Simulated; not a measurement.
# CdSe monolayer: modes against uniaxial strain along the armchair direction, normal to a, with the width clamped

Wanted: the shifts of the zone-centre modes of CdSe monolayer with strain.

Method: DFT PBEsol, scalar-relativistic, plane waves, PAW; PAW set soft_1.

## (1) The starting structure

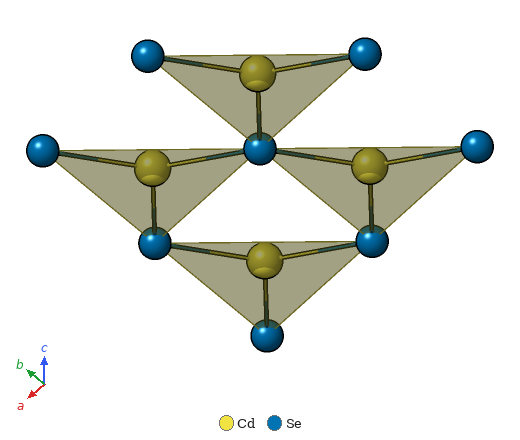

Start, viewed from a free direction; cadmium yellow, selenium blue. 2×2×1 cells are drawn. Some periodic images of atoms are drawn too.

The cell holds 2 atoms: 1 Cd and 1 Se. Its edges and angles: a = 4.450 Å, b = 4.450 Å, c = 24.400 Å, α = 90.0°, β = 90.0°, γ = 120.0°. Vacuum lies along c. The height across the vacuum is the one that the program set for its solve, not the one typed.

## (2) Bringing the structure to rest

Harmonic phonons are second derivatives at a point where the forces vanish, and they are wanted at zero stress, so atoms and cell are relaxed first. The program lengthens the typed cell of 20.0 Å along the normal to 24.4 Å, as its cut-off of the electrostatics needs, and moves no atom.

Input file input.yaml:

```yaml
crystal:
  lattice:
    - [4.45, 0.0, 0.0]
    - [-2.225, 3.85381, 0.0]
    - [0.0, 0.0, 20.0]
  atoms:
    - { symbol: Cd, position: [0.333333, 0.666667, 0.5075] }
    - { symbol: Se, position: [0.666667, 0.333333, 0.4925] }
  periodic: [true, true, false]
kpoints:
  mp_grid: { grid: [9, 9, 1] }
hamiltonian:
  xc: pbesol
  pseudopotentials: { kind: paw, paw: { folder: soft_1 }, xc_functional: pbe }
scf:
  occupations: { method: gaussian, width: 0.02 }
output:
  forces: true
  stress: true
  eigenvalues: true
  write_density: true
  write_potential: true
  elf: true
  volumetric_format: npy
relax:
  adjacent_minimum: "off"
  f_tol: 0.005
  max_steps: 80
  cell: { stress_2d_tol: 0.02 }
```

Launch:

```sh
dft run input.yaml --threads 4 --pin off --max-ram 16384MiB --backend cpu --events-out ev --progress --plain --runs-dir out
```

Numbers of over 12 decimals in the logs are rounded to 6 here.

Log:

```text
Warning: crystal.periodic: the lattice vector that does not repeat stood 0.000° off the slab's normal, 20.000 Å along it as the deck builds it. The run solves the slab on a vector along the normal, 24.400 Å long, with every atom where it was (on the deck's vector they left 19.70 Å outside them, and the widest stretch free of ions among them is 0.30 Å). A fractional position that the run reports is one of the run's ce [...]
Warning: the atoms were moved onto the symmetric positions of the space group found under crystal.symmetry.tolerance 1.0e-5 (fractional; no operation is sought that the atoms, as they stand in a round, miss by more than twice it, and no atom is moved by as much as it), and the run uses the moved positions. Before a round's move an operation carried an atom to 4.45e-6 Å from where it should land, the largest such dist [...]
crystal.periodic: the lattice vector that does not repeat stood 0.000° off the slab's normal, 20.000 Å along it as the deck builds it. The run solves the slab on a vector along the normal, 24.400 Å long, with every atom where it was (on the deck's vector they left 19.70 Å outside them, and the widest stretch free of ions among them is 0.30 Å). A fractional position that the run reports is one of the run's cell, which [...]
Engine: dft, aarch64-unknown-linux-gnu
Pseudopotentials: kind: paw
Pseudopotential: Cd, paw, valence charge 20, recommended cutoff 420 eV (normal), soft_1/Cd.paw
Pseudopotential: Se, paw, valence charge 16, recommended cutoff 420 eV (normal), soft_1/Se.paw
Functional definition: PBEsol
  exchange = pbesol_x
  correlation = pbesol_c
Crystal: 2 atoms, lattice volume = 418.447 Å³
Basis set: ecut = 420 eV, 8235 PW (Γ), exchange–correlation on 60×60×360 points (8 copies of the dense FFT grid, shifted against one another)
Bands: 22, of which v1, the nominal top of the filled ones, is band 18 counted from 1 (17 counted from 0)
Symmetry: 6 space group operations
Space group: P3m1 (ITA 156), of the structure as read, at distance tolerance 7.5e-5 Å
k-points: 12 of 81 (time reversal used)
Non-local potential: Cd, projectors of the file, l = 0: 3, l = 1: 2, l = 2: 2, l = 3: 1
Non-local potential: Se, projectors of the file, l = 0: 2, l = 1: 2, l = 2: 3, l = 3: 1
PAW form: soft (Blöchl's): semilocal exchange-correlation on the pseudo side does not see the compensation charge
PAW frozen core: Cd, regenerated for the run's functional, and the local potential with it (the file was generated under x = pbe(κ = 0.804, μ = 0.219515), c = pbe(β = 0.066725))
PAW frozen core: Se, regenerated for the run's functional, and the local potential with it (the file was generated under x = pbe(κ = 0.804, μ = 0.219515), c = pbe(β = 0.066725))
PAW one-centre angular grid: Cd, 590 points (default); XC on 64 Gauss nodes
PAW one-centre angular grid: Se, 590 points (default); XC on 64 Gauss nodes
Initial density: superposition of atomic densities (neutral atoms: chi_scale 0, normalization atom)
Initial wavefunctions: pseudopotential atomic-orbital guess
Functional: x = pbesol(κ = 0.804, μ = 0.123457), c = pbesol(β = 0.046)
SCF iter   1: F=—  HF=-13609.411735 eV  |F-HF|=—  |Δ(HF+E_count)|=         —  Δρ=1.35e-2  dr2=1.88e0  ethr=3.10e-3  ⟨swp⟩=12.7  Hψ=1791  notcnv=0
preconditioner: auto → Resta (q_TF=auto, 1.813 Å⁻¹)  ε∞=1.5  [insulator: Δε(μ)=1.706 eV  Ē_g=10.782 eV  σ=0.020 eV  W_gap=1.00  n_scr=56 (ndim 8)  ℏωp=7.7 eV  f_vac=0.815  D(μ)=0.00/eV (n_scr^D=0)  ε∞_Penn≈1.5  vacuum switching on, ρ_ref=8.4e-3 e/Å³]
SCF iter   2: F=—  HF=-13608.867150 eV  |F-HF|=—  |Δ(HF+E_count)|=   5.45e-1  Δρ=6.18e-3  dr2=1.81e-1  ethr=3.10e-3  ⟨swp⟩=4.2  Hψ=638  notcnv=0
SCF iter   3: F=—  HF=-13608.818063 eV  |F-HF|=—  |Δ(HF+E_count)|=   4.91e-2  Δρ=2.45e-3  dr2=3.33e-2  ethr=5.02e-4  ⟨swp⟩=4.0  Hψ=692  notcnv=0
SCF iter   4: F=—  HF=-13608.815207 eV  |F-HF|=—  |Δ(HF+E_count)|=   2.86e-3  Δρ=9.67e-4  dr2=7.53e-3  ethr=9.24e-5  ⟨swp⟩=4.0  Hψ=541  notcnv=0
SCF iter   5: F=—  HF=-13608.813718 eV  |F-HF|=—  |Δ(HF+E_count)|=   1.49e-3  Δρ=3.11e-4  dr2=3.11e-4  ethr=2.09e-5  ⟨swp⟩=3.9  Hψ=594  notcnv=0
SCF iter   6: F=—  HF=-13608.813827 eV  |F-HF|=—  |Δ(HF+E_count)|=   1.09e-4  Δρ=8.06e-5  dr2=2.23e-5  ethr=8.65e-7  ⟨swp⟩=2.4  Hψ=586  notcnv=0
SCF iter   7: F=—  HF=-13608.813831 eV  |F-HF|=—  |Δ(HF+E_count)|=   3.51e-6  Δρ=2.99e-5  dr2=3.27e-6  ethr=6.20e-8  ⟨swp⟩=2.9  Hψ=529  notcnv=0
SCF iter   8: F=—  HF=-13608.813834 eV  |F-HF|=—  |Δ(HF+E_count)|=   2.96e-6  Δρ=5.72e-6  dr2=8.45e-8  ethr=2.78e-10  ⟨swp⟩=17.2  Hψ=2855  notcnv=0
SCF iter   9: F=-13608.813834 eV  HF=-13608.813834 eV  |F-HF|=4.02e-9  |Δ(HF+E_count)|=   4.41e-8  Δρ=9.35e-7  dr2=3.66e-9  ethr=2.35e-10  ⟨swp⟩=14.2  Hψ=2123  notcnv=0
SCF 1 converged in 9 iterations: F = -13608.813834 eV  dr2 = 3.66e-9
  greatest PAW one-centre occupation: 1.000 electrons in one spin orbital (limit 2), on the Cd atom at site 0 (counted from 0), in its partial waves of l = 0
relax step   1: F+E_penalty+E_count = -13608.81383360 eV  Δ(F+E_penalty+E_count) = +0.000e0 eV  max|allowed force component| = 7.854e-2 eV/Å  Δτ_max = 0.0000 Å  P = -1.252 N/m  Ω = 418.447 Å³  fix = [c, alpha, beta]  reactions: c -0.000 N/m  (9 SCF iters, dr2 threshold 1.00e-7 eV, accepted)
Crystal: 2 atoms, lattice volume = 406.988 Å³
Basis set: ecut = 420 eV, 8031 PW (Γ), exchange–correlation on 60×60×360 points (8 copies of the dense FFT grid, shifted against one another)
Initial density: handed on by an earlier stage of this run
Initial wavefunctions: those handed on with the density
iter 1 solved again at ethr=4.98e-6 eV; its pass at ethr=3.10e-3 eV (dr2=1.79e-3 eV) is discarded
SCF iter   1: F=—  HF=-13608.840099 eV  |F-HF|=—  |Δ(HF+E_count)|=         —  Δρ=5.39e-4  dr2=1.84e-3  ethr=4.98e-6  ⟨swp⟩=3.3  Hψ=1863  notcnv=0
preconditioner: auto → Resta (q_TF=auto, 1.821 Å⁻¹)  ε∞=1.5  [insulator: Δε(μ)=1.218 eV  Ē_g=11.255 eV  σ=0.020 eV  W_gap=1.00  n_scr=44 (ndim 8)  ℏωp=7.8 eV  f_vac=0.821  D(μ)=0.00/eV (n_scr^D=0)  ε∞_Penn≈1.5  vacuum switching on, ρ_ref=9.2e-3 e/Å³]
SCF iter   2: F=—  HF=-13608.839595 eV  |F-HF|=—  |Δ(HF+E_count)|=   5.04e-4  Δρ=1.72e-4  dr2=9.89e-5  ethr=4.98e-6  ⟨swp⟩=2.0  Hψ=415  notcnv=0
SCF iter   3: F=—  HF=-13608.839561 eV  |F-HF|=—  |Δ(HF+E_count)|=   3.43e-5  Δρ=8.37e-5  dr2=2.64e-5  ethr=2.75e-7  ⟨swp⟩=3.1  Hψ=542  notcnv=0
SCF iter   4: F=—  HF=-13608.839563 eV  |F-HF|=—  |Δ(HF+E_count)|=   2.09e-6  Δρ=1.78e-5  dr2=2.08e-6  ethr=7.33e-8  ⟨swp⟩=2.5  Hψ=383  notcnv=0
SCF iter   5: F=—  HF=-13608.839563 eV  |F-HF|=—  |Δ(HF+E_count)|=   6.07e-7  Δρ=7.25e-6  dr2=6.79e-7  ethr=5.77e-9  ⟨swp⟩=3.0  Hψ=464  notcnv=0
SCF iter   6: F=-13608.839563 eV  HF=-13608.839563 eV  |F-HF|=4.14e-8  |Δ(HF+E_count)|=   2.66e-8  Δρ=2.76e-6  dr2=2.80e-8  ethr=5.56e-10  ⟨swp⟩=14.2  Hψ=2498  notcnv=0
SCF 2 converged in 6 iterations: F = -13608.839563 eV  dr2 = 2.80e-8
relax step   2: F+E_penalty+E_count = -13608.83956339 eV  Δ(F+E_penalty+E_count) = -2.573e-2 eV  max|allowed force component| = 1.440e-2 eV/Å  Δτ_max = 0.0133 Å  P = -0.377 N/m  Ω = 406.988 Å³  energy of the carried Pulay correction = +1.712e-4 eV  fix = [c, alpha, beta]  reactions: c -0.000 N/m  (6 SCF iters, dr2 threshold 2.00e-7 eV, accepted)
Crystal: 2 atoms, lattice volume = 402.125 Å³
Basis set: ecut = 420 eV, 7935 PW (Γ), exchange–correlation on 60×60×360 points (8 copies of the dense FFT grid, shifted against one another)
iter 1 solved again at ethr=1.06e-6 eV; its pass at ethr=3.10e-3 eV (dr2=3.82e-4 eV) is discarded
SCF iter   1: F=—  HF=-13608.841872 eV  |F-HF|=—  |Δ(HF+E_count)|=         —  Δρ=2.28e-4  dr2=3.22e-4  ethr=1.06e-6  ⟨swp⟩=3.2  Hψ=1828  notcnv=0
preconditioner: auto → Resta (q_TF=auto, 1.825 Å⁻¹)  ε∞=1.5  [insulator: Δε(μ)=1.243 eV  Ē_g=11.314 eV  σ=0.020 eV  W_gap=1.00  n_scr=44 (ndim 8)  ℏωp=7.9 eV  f_vac=0.822  D(μ)=0.00/eV (n_scr^D=0)  ε∞_Penn≈1.5  vacuum switching on, ρ_ref=9.3e-3 e/Å³]
SCF iter   2: F=—  HF=-13608.841787 eV  |F-HF|=—  |Δ(HF+E_count)|=   8.52e-5  Δρ=7.22e-5  dr2=2.55e-5  ethr=8.96e-7  ⟨swp⟩=2.1  Hψ=392  notcnv=0
SCF iter   3: F=—  HF=-13608.841790 eV  |F-HF|=—  |Δ(HF+E_count)|=   2.51e-6  Δρ=3.52e-5  dr2=6.45e-6  ethr=7.08e-8  ⟨swp⟩=2.8  Hψ=505  notcnv=0
SCF iter   4: F=—  HF=-13608.841790 eV  |F-HF|=—  |Δ(HF+E_count)|=   9.35e-8  Δρ=1.32e-5  dr2=1.67e-6  ethr=1.79e-8  ⟨swp⟩=2.4  Hψ=384  notcnv=0
SCF iter   5: F=-13608.841790 eV  HF=-13608.841789 eV  |F-HF|=8.45e-8  |Δ(HF+E_count)|=   1.22e-7  Δρ=3.28e-6  dr2=6.26e-8  ethr=5.56e-10  ⟨swp⟩=14.2  Hψ=2700  notcnv=0
SCF 3 converged in 5 iterations: F = -13608.841790 eV  dr2 = 6.26e-8
relax step   3: F+E_penalty+E_count = -13608.84178953 eV  Δ(F+E_penalty+E_count) = -2.226e-3 eV  max|allowed force component| = 1.034e-2 eV/Å  Δτ_max = 0.0017 Å  P = +0.038 N/m  Ω = 402.125 Å³  energy of the carried Pulay correction = +2.461e-4 eV  fix = [c, alpha, beta]  reactions: c +0.000 N/m  (5 SCF iters, dr2 threshold 2.00e-7 eV, accepted)
[...]
relax step   4: F+E_penalty+E_count = -13608.84190084 eV  Δ(F+E_penalty+E_count) = -1.113e-4 eV  max|allowed force component| = 4.999e-3 eV/Å  Δτ_max = 0.0200 Å  P = -0.003 N/m  Ω = 401.634 Å³  energy of the carried Pulay correction = +2.537e-4 eV  fix = [c, alpha, beta]  reactions: c -0.000 N/m  (7 SCF iters, dr2 threshold 6.68e-9 eV, accepted)
[...]
relax step   5: F+E_penalty+E_count = -13608.84192650 eV  Δ(F+E_penalty+E_count) = -2.566e-5 eV  max|allowed force component| = 7.149e-4 eV/Å  Δτ_max = 0.0075 Å  P = +0.001 N/m  Ω = 401.961 Å³  energy of the carried Pulay correction = +2.486e-4 eV  fix = [c, alpha, beta]  reactions: c +0.000 N/m  (9 SCF iters, accepted)
Initial wavefunctions: pseudopotential atomic-orbital guess (no wavefunctions were taken with the density)
iter 1 solved again at ethr=1.95e-7 eV; its pass at ethr=3.10e-3 eV (dr2=7.02e-5 eV) is discarded
SCF iter   1: F=—  HF=-13608.841653 eV  |F-HF|=—  |Δ(HF+E_count)|=         —  Δρ=1.88e-5  dr2=2.55e-7  ethr=1.95e-7  ⟨swp⟩=5.5  Hψ=2830  notcnv=0
preconditioner: auto → Resta (q_TF=auto, 1.825 Å⁻¹)  ε∞=1.5  [insulator: Δε(μ)=1.247 eV  Ē_g=11.300 eV  σ=0.020 eV  W_gap=1.00  n_scr=44 (ndim 8)  ℏωp=7.9 eV  f_vac=0.822  D(μ)=0.00/eV (n_scr^D=0)  ε∞_Penn≈1.5  vacuum switching on, ρ_ref=9.3e-3 e/Å³]
SCF iter   2: F=—  HF=-13608.841663 eV  |F-HF|=—  |Δ(HF+E_count)|=   9.93e-6  Δρ=8.77e-6  dr2=8.57e-8  ethr=7.09e-10  ⟨swp⟩=3.2  Hψ=580  notcnv=0
SCF iter   3: F=—  HF=-13608.841663 eV  |F-HF|=—  |Δ(HF+E_count)|=   5.27e-8  Δρ=3.10e-6  dr2=9.67e-9  ethr=2.38e-10  ⟨swp⟩=2.8  Hψ=405  notcnv=0
SCF iter   4: F=—  HF=-13608.841663 eV  |F-HF|=—  |Δ(HF+E_count)|=   3.93e-9  Δρ=4.58e-7  dr2=3.78e-10  ethr=2.69e-11  ⟨swp⟩=2.8  Hψ=543  notcnv=0
SCF iter   5: F=—  HF=-13608.841663 eV  |F-HF|=—  |Δ(HF+E_count)|=  2.36e-10  Δρ=1.60e-7  dr2=5.53e-11  ethr=1.05e-12  ⟨swp⟩=2.9  Hψ=487  notcnv=0
SCF iter   6: F=—  HF=-13608.841663 eV  |F-HF|=—  |Δ(HF+E_count)|=  2.00e-11  Δρ=4.54e-8  dr2=1.24e-11  ethr=1.00e-12  ⟨swp⟩=1.9  Hψ=288  notcnv=0
SCF iter   7: F=-13608.841663 eV  HF=-13608.841663 eV  |F-HF|=1.46e-11  |Δ(HF+E_count)|=  3.09e-11  Δρ=1.45e-8  dr2=5.82e-13  ethr=1.00e-12  ⟨swp⟩=10.8  Hψ=1526  notcnv=0
SCF 6 converged in 7 iterations: F = -13608.841663 eV  dr2 = 5.82e-13
relax step   6: F+E_penalty+E_count = -13608.84166263 eV  Δ(F+E_penalty+E_count) = +2.639e-4 eV  max|allowed force component| = 7.369e-4 eV/Å  Δτ_max = 0.0000 Å  P = +0.002 N/m  Ω = 401.961 Å³  fix = [c, alpha, beta]  reactions: c +0.000 N/m  stress off target by 1.83e-3 N/m on what of the cell is left free  SCF on the basis re-selected at this cell (its energy is not comparable with the rows above)  (7 SCF iters)
basis re-selected at this cell: Δ(F+E_penalty+E_count) = +2.639e-4 eV, ΔP = +0.000 N/m vs the last step (what re-selecting the basis moved, of the pressure what is left beyond the Pulay correction that the steps carried, after the strain that the cell walked since its last selection, with what the two solves' SCF thresholds leave and, on support functions, any second-order correction that the steps lacked; it is no m [...]
WARN: The output density's exchange-correlation potential varies sharply where the density is thin. Do not read a vacuum level from v_tot or v_xc, or from such a field of the output density. On a cell that repeats whose density bears no net charge and no dipole along the vacuum's axis use v_es (v_loc + v_h of the components); under efield.dipole_correction with no amplitude use v_es + v_field, which holds any externa [...]
SCF converged after 7 iterations
Free energy (F): -13608.841663 eV
Harris-Foulkes:  -13608.841663 eV  (|F-HF|=1.46e-11)
Internal energy: -13608.841663 eV  (E = F + TS)
E sigma→0 (E₀):  -13608.841663 eV
Fermi energy:    -5.078687 eV
--- Per-component energies (eV) ---
  E_band       = -1353.697174
  E_kinetic    = 551.137314
  E_local      = -45431.198258  (includes V_loc(G=0)·N_el)
  E_nonlocal   = -229.854225
  E_hartree    = 22393.535554
  E_xc         = -239.257449
  E_vxc        = -284.863127  (∫ρ·V_xc dr)
  E_paw        = -6115.987113  (= ΣΔE_a)
  E_vpaw       = -745.989973  (= ΣTr[D̂ρ^β])
  E_aug_tail   = -0.000042  (compensation charges beyond the density's cutoff)
  E_ewald      = 15461.432142
  E_core_change = 1.350413  (= ΣΔE_core)
  E_smearing   = -0.000000  (= −TS)
  E_closure    = 0.000000  (closes the sum)
  Σ components = -13608.841663   (vs F -13608.841663, Δ=0.00e0)
--- Forces (eV/Å), atoms counted from 1 ---
  atom   1  Cd     0.00000000    -0.00000000     0.00073691
  atom   2  Se    -0.00000000     0.00000000    -0.00073696
  max |Σ_I F_I| component: 5.66e-8 eV/Å
--- 2D stress c σ (N/m, compression-positive) ---
        0.001827       0.000000       0.000000
        0.000000       0.001827       0.000000
        0.000000       0.000000       0.000000
  P = ½ c Tr σ = 0.0018 N/m
--- Band table (eV; the first three rows and the last of 12) ---
  k-point 0: bands = [... 14 lower, -12.9371, -7.0167, -5.7023, -5.7023, -4.4553, -0.9211 (-0.9227°), -0.0636, 0.1966]
  k-point 1: bands = [... 14 lower, -12.9247, -6.9879, -6.4847, -5.8849, -3.6824, -0.8395 (-0.8407°), -0.0068, 0.2903]
  k-point 2: bands = [... 14 lower, -12.8924, -7.8144, -6.5945, -6.3016, -2.8167, -0.8227 (-0.8227°), 0.0858, 0.4684]
  k-point 11: bands = [... 14 lower, -12.6567, -9.3499, -8.1491, -5.8309, -1.6999, 0.0046, 1.0235, 1.6904]
  ° read free of the cell's end (the report's vacuum.weakly_bound_levels)
--- Relaxed structure (5 steps of the walk, 5 accepted, 1 SCFs on fresh bases) ---
  F+E_penalty+E_count = -13608.84166263 eV   max|allowed force component| = 7.369e-4 eV/Å   (the final SCF, on the basis selected at the relaxed cell)
  cell:  # Å, volume = 401.9607 Å³
    - [4.361457, 0.0, 0]
    - [-2.180728, 3.777132, 0]
    - [0, 0, 24.4]
  atoms:
    - { symbol: Cd, position: [0.333333, 0.666667, 0.415883] }
    - { symbol: Se, position: [0.666667, 0.333333, 0.403789] }
```

The job ended after 23 s (4 threads of Arm Neoverse V1, shared host; peak memory 0.71 GiB; 86 s of CPU time).

Relaxation path:

```csv
step,energy less that of the first step (eV),largest force component (eV/Å),volume (Å³)
1,0.0000,0.0785,418.45
2,-0.0257,0.0144,406.99
3,-0.0280,0.0103,402.13
4,-0.0281,0.0050,401.63
5,-0.0281,0.0007,401.96
6*,-0.0278,0.0007,401.96
```

Relaxation steps marked * repeat the geometry before them on a plane-wave basis chosen anew for their cell, so energy and pressure can jump there.

The run keeps the 6 symmetry operations that it works with, so distortions that break them were not tested.

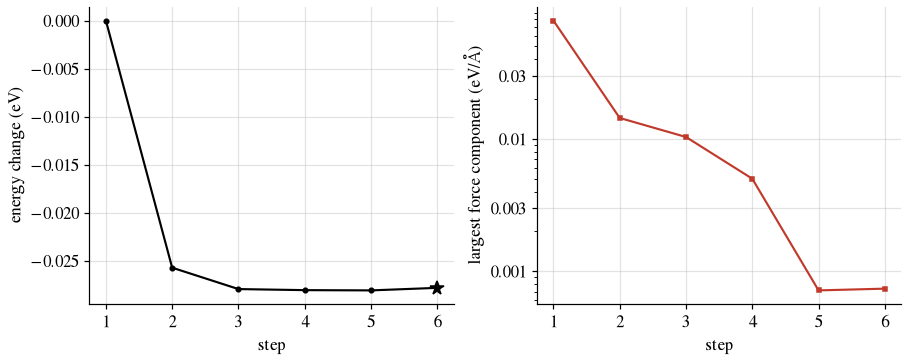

Energy and largest force along the relaxation. Stars mark steps on a basis chosen anew.

```csv
cell as run,before,after,change
a (Å),4.450,4.361,-2.0 %
b (Å),4.450,4.361,-2.0 %
```

The relaxed structure:

```xyz
2
Lattice="4.3615 0.0000 0.0000 -2.1807 3.7771 0.0000 0.0000 0.0000 24.4000" Properties=species:S:1:pos:R:3
Cd    0.0000    2.5181   10.1475
Se    2.1807    1.2590    9.8525
```

This step gave:

```yaml
gap_on_the_k_mesh: 1.247 eV
area_per_atom: 8.237 Å²
```

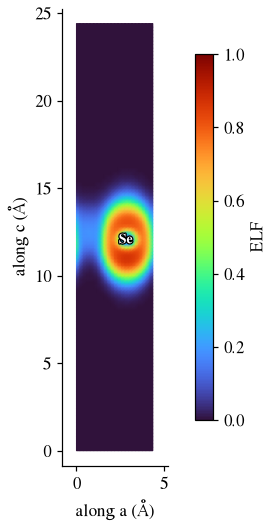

ELF in the ac plane at fractional y = 0.333, with atoms of Se within 0.2 Å of it. It is the smooth field of the valence electrons, not physical close to the nuclei.

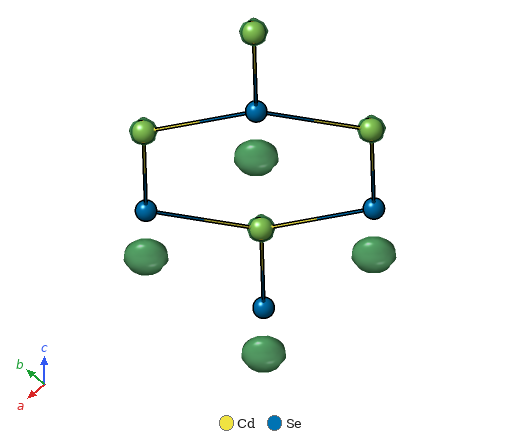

Surface of ELF = 0.85. 2×2×1 cells are drawn.

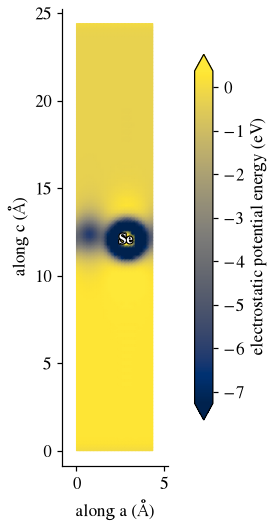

Electrostatic potential energy in the ac plane at fractional y = 0.333, with atoms of Se within 0.2 Å of it. With pseudopotentials it is smooth inside the atoms' cores, unlike the true potential.

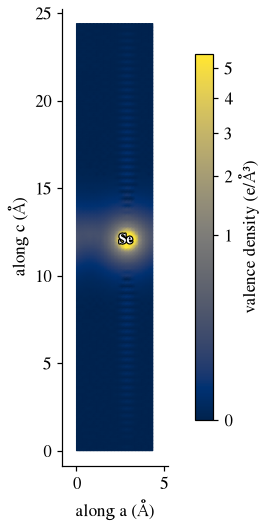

Valence density in the ac plane at fractional y = 0.333, with atoms of Se within 0.2 Å of it. It is the smooth field of the valence electrons, not physical close to the nuclei. The colour scale is stretched toward low values.

The cell shrank by 2.0 % in its periodic edges.

[end of part 1 of 3]

[Logs are printed without paths, hosts, clocks, repeated set-up lines and the standing remarks that a program may print on its own settings, such as how far it seeks lower states.]

[Hosts, paths, dates, database ids (printed as entryN), source tags and the programs' standing remarks are cut or masked in the printed files.]
